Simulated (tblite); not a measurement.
# Energy and gradient calculation, with input and output: CH4OSSi

CH4OSSi, multiplicity 3, SMILES SC1O[SiH2]1, computed with GFN2-xTB, U-SCC (tblite 0.8.0).

The geometry is that of the parent species in another charge or spin state. The geometry comes from this level: GFN2-xTB.

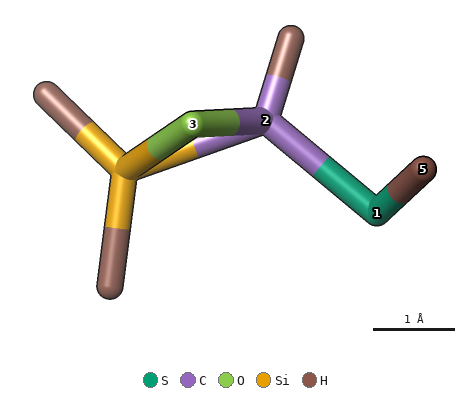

*The structure as given in the input (stick view, seen at a tilt; atoms are numbered from 1 in the order of the input).*

Bond lengths as drawn: C–H 1.08 Å, C–O 1.45 Å, C–S 1.79 Å, C–Si 1.86 Å, H–S 1.33 Å, H–Si 1.44 Å and O–Si 1.64 Å.

### Input file (run.py)
```python
"""GFN2-xTB energy and gradient with ASE"""
import json
import numpy as np
from ase import Atoms
from tblite.ase import TBLite
from ase.units import Debye

mol = Atoms(
    symbols=["S", "C", "O", "Si", "H", "H", "H", "H"],
    positions=[
        [-1.939630, 0.165510, -0.348990],
        [-0.356670, 0.142030, 0.484490],
        [0.690680, 0.887930, -0.192520],
        [1.109180, -0.699380, -0.280000],
        [-2.156100, 1.477130, -0.241310],
        [-0.429610, 0.409920, 1.529670],
        [2.174910, -1.072980, 0.621000],
        [0.907250, -1.310170, -1.572350],
    ],
)
start = mol.get_positions()

mol.calc = TBLite(
    method="GFN2-xTB",
    multiplicity=3,
    accuracy=0.1,
    spin_polarization=1.0,
    verbosity=0,
)
print(f"E: {mol.get_potential_energy():.6f} eV")
print(f"Dipole: {np.linalg.norm(mol.get_dipole_moment()) / Debye:.4f} D")
print("Charges:", np.round(mol.get_charges(), 4))
print("Forces (eV/angstrom):")
for a, F in zip(mol, mol.get_forces()):
    print(f"{a.symbol:<2} {F[0]:11.6f} {F[1]:11.6f} {F[2]:11.6f}")
json.dump(dict(energy=mol.get_potential_energy(), forces=mol.get_forces().tolist(), dipole=mol.get_dipole_moment().tolist(), charges=mol.get_charges().tolist(),
               symbols=mol.get_chemical_symbols(), start=start.tolist(), final=mol.positions.tolist()), open("results.json", "w"))
```

Hardware: 1 thread of Intel Xeon @ 2.70GHz, 189 GiB of memory available, shared host.

Launched with:
```bash
python run.py
```

### Output
```
E: -355.138007 eV
Dipole: 1.6313 D
Charges: [-0.238   0.0724 -0.3815  0.4278  0.1807  0.0345 -0.0542 -0.0417]
Forces (eV/angstrom):
S    -1.948008   -0.182069   -0.516548
C    -0.384363    2.927734    0.744944
O    -1.968659   -0.400577    1.106207
Si    4.002700   -2.362047   -1.723527
H     0.494869    0.146369   -0.244039
H     0.201474   -0.230557    0.452297
H    -0.245338    0.051173   -0.044155
H    -0.152675    0.049974    0.224822
```

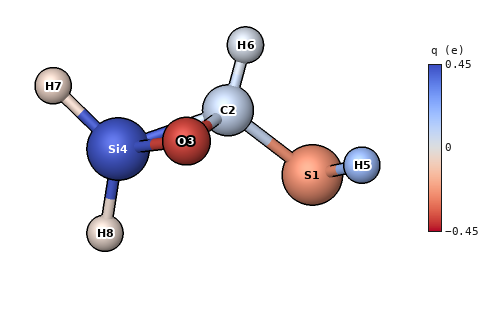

*Mulliken charges, as the colour of each atom (ball-and-stick view, seen at a tilt; atoms are numbered from 1 in the order of the input).*

By element: S −0.24, C +0.07, O −0.38, Si +0.43 and H −0.05 to +0.18 e.

### Results in brief

| quantity | value |
| --- | --- |
| outcome | converged |
| total energy | −13.051081 hartree |
| largest force | 4.957 eV/Å |
| dipole moment | 1.63 D |
| peak memory | 0.067 GiB |

Time and hardware: the tblite run behind this (8 atoms in its input) took 0.3 s of wall time on one thread of Intel Xeon at 2.7 GHz. The machine was shared, so the time is rough.
